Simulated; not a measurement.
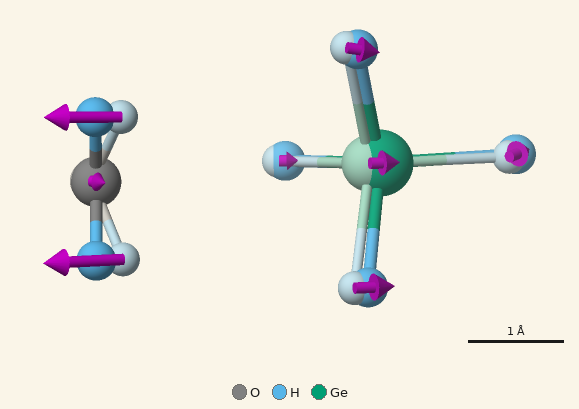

A relaxation of GeH₆O. The starting structure is drawn faded, the final one solid; purple arrows show the displacements, magnified 3 times. The two geometries are superimposed by the best rigid fit.

Style: ball-and-stick. Shown at a tilt.

All numbers below come from RKS PBE0-D4/def2-TZVP.

Input
```yaml
crystal:
  periodic: [false, false, false]
  atoms:
    - {symbol: O, position_ang: [-0.042917, -0.082484, -2.019773]}
    - {symbol: H, position_ang: [0.589337, 0.651131, -1.905652]}
    - {symbol: H, position_ang: [0.518692, -0.863526, -1.858521]}
    - {symbol: Ge, position_ang: [-0.223739, 0.058807, 1.138141]}
    - {symbol: H, position_ang: [-0.232301, 0.136207, 2.689851]}
    - {symbol: H, position_ang: [0.331103, -1.329232, 0.732949]}
    - {symbol: H, position_ang: [0.717857, 1.172571, 0.614449]}
    - {symbol: H, position_ang: [-1.658033, 0.256325, 0.608656]}
basis:
  gaussian: {orbitals: def2-TZVP}
hamiltonian: {xc: pbe0, dispersion: d4}
relax: {f_tol: 0.005, max_steps: 200}
```

Run as
```bash
dft run in.yaml --threads 4 --pin off --events-out ev --progress --plain --max-ram 9574MiB
```

### Which element moves most?

Hydrogen: up to 0.30 Å, against 0.11 Å for germanium.

### What did the optimiser do to the structure, and how much energy did it gain?

After 9 accepted moves (13 points after the start) the energy has fallen by 0.70 kcal/mol. The largest force component goes from 1.1 to 0.0044 eV/Å. The line search rejected the trial steps at points 2, 5, 7, 8 of the run, counted from 0. The forces were under the threshold at step 6 (counted from 0), but the run went on from there. H2 moves most after the best rigid fit: 0.30 Å. By element the largest moves are H 0.30 Å, Ge 0.11 Å, O 0.06 Å. Some distances before and after: O1–H2 0.975 → 0.960 Å, Ge4–H6 1.549 → 1.534 Å, Ge4–H5 1.554 → 1.540 Å, Ge4–H8 1.542 → 1.530 Å. Bond angles that change, for instance: H2–O1–H3 102.1° → 105.1°.

Limits of the set-up: the start holds two separate molecules, 2.6 Å apart at their closest, whose relative position is a soft coordinate.

The PBE0-D4/def2-TZVP relaxation behind this (8 atoms in its input) took 14 s of wall time on 4 threads of Arm Neoverse V1. The host was shared, and the program was a development build.
